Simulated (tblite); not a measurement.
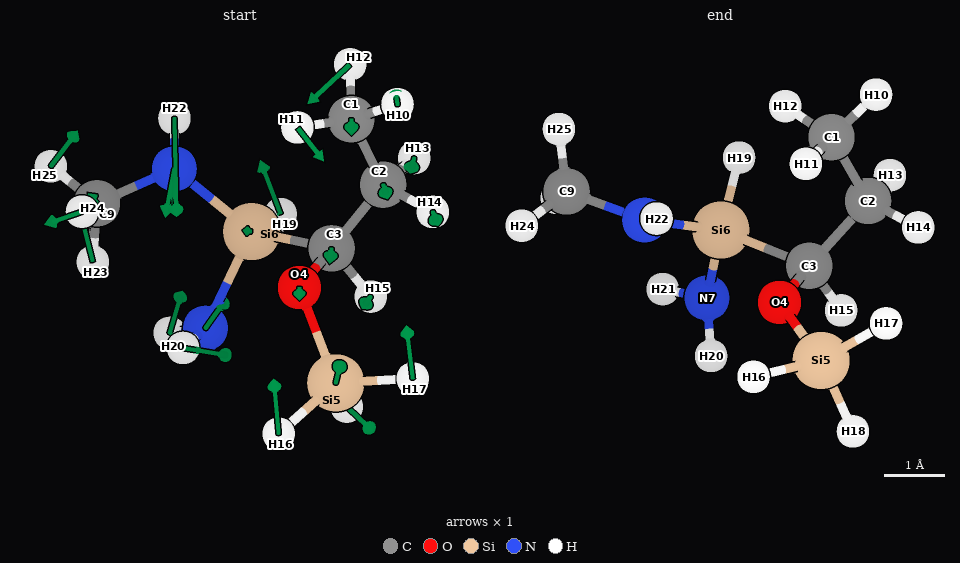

The structure of C₄H₁₆N₂OSi₂ before (left) and after (right) a relaxation, at one scale. The green arrows give the displacements, at their true length.

The picture is a ball-and-stick view, seen at a tilt.

The calculation used tblite 0.8.0, GFN2-xTB geometry optimisation, gas phase. 

**Summarise the run.**

The atom that moves furthest after the best rigid fit is an H atom (2.71 Å). Largest moves by element: H 2.71 Å, N 1.37 Å, Si 0.91 Å, C 0.46 Å, O 0.33 Å. Among the contacts that change: O–Si 1.727 → 1.610 Å, C–Si 1.813 → 1.909 Å, N–Si 1.819 → 1.728 Å, C–C 1.457 → 1.524 Å. Among the angles between lasting bonds that change: C–O–Si 108.4° → 131.1°, N–Si–N 104.5° → 116.2°, C–Si–N 117.3° → 105.9°. Groups turn about C–O by about 50°, C–Si by about 45°, C–C by about 35°. After 236 geometry steps the energy has fallen by 1.947 eV.

Run time: the GFN2-xTB geometry optimisation behind this (25 atoms in its input) took 4.7 s (wall time) on one thread of Arm Neoverse N1, with a peak memory of 0.19 GiB. The host was shared with other jobs.
